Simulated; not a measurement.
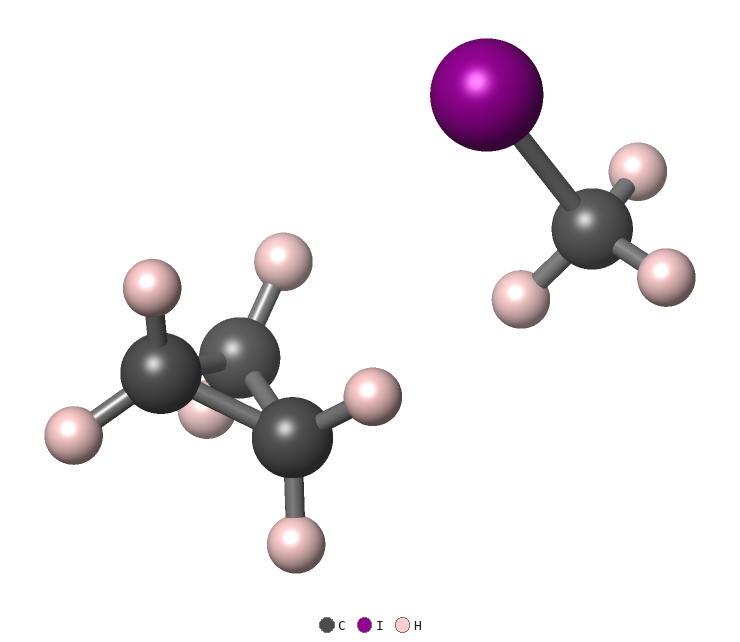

The geometry was computed by an optimisation with PBE-D4/def2-SVP. No frequency run is at hand to confirm it as a minimum. Level of theory: RKS PBE-D4/def2-SVP, core potentials on I.

> Give the dispersion correction at this level.

−24.5 kJ/mol.

> Give the dipole moment at this level.

1.43 D.

The run behind this (14 atoms in its input) took 54 s (wall time) on one NVIDIA H100 GPU, with 3 threads (processor not recorded). The GPU was shared, so the time is rough. The program was a development build.
